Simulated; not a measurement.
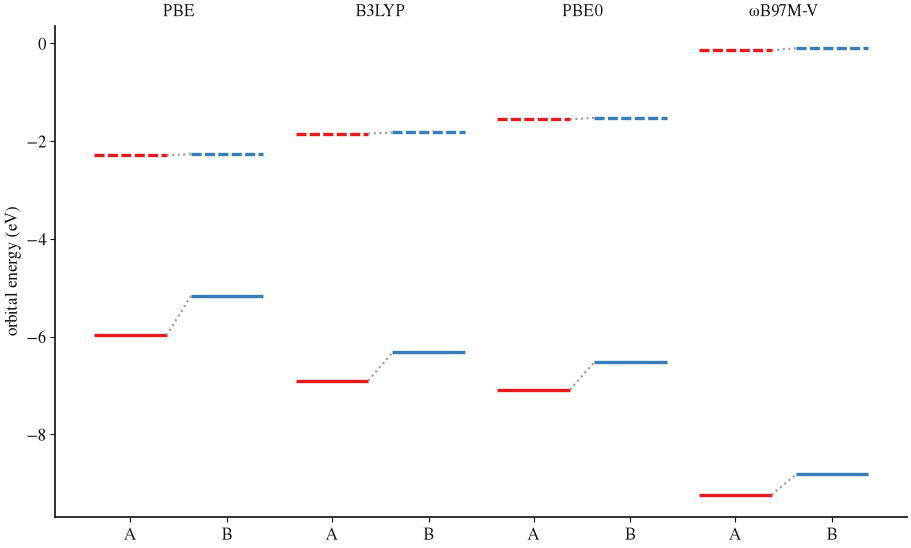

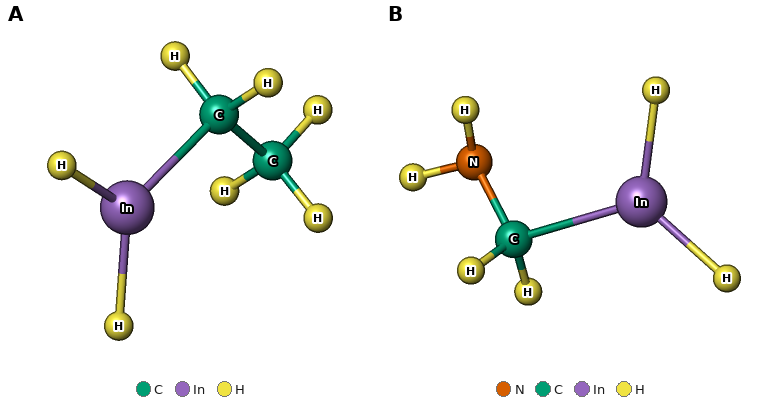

One change: A, C₂H₇In (SMILES C[CH2][InH2]), becomes B, CH₆InN (SMILES N[CH2][InH2]). CH₃ on C is replaced by NH₂. HOMO (solid) and LUMO (dashed) computed in def2-TZVPP at PBE0-D4/def2-TZVP geometries, both minima by their frequencies, gas phase.

What does the change do to HOMO and LUMO?

PBE: the HOMO rises by 0.81 eV, the LUMO rises by 0.02 eV, and the separation goes from 3.69 to 2.90 eV. B3LYP: the HOMO rises by 0.58 eV, the LUMO rises by 0.02 eV, and the separation goes from 5.06 to 4.50 eV. PBE0: the HOMO rises by 0.56 eV, the LUMO rises by 0.03 eV, and the separation goes from 5.53 to 5.00 eV. ωB97M-V: the HOMO rises by 0.42 eV, the LUMO rises by 0.04 eV, and the separation goes from 9.10 to 8.72 eV.

Do the functionals agree on the effect?

They agree on the direction for both levels; the HOMO shift lies between 0.42 and 0.81 eV and the LUMO shift between 0.02 and 0.04 eV, while the separations themselves differ by up to 5.8 eV between functionals.

Known limits of this run: core potentials past krypton; spin-orbit coupling is left out, and with In it can shift these values.
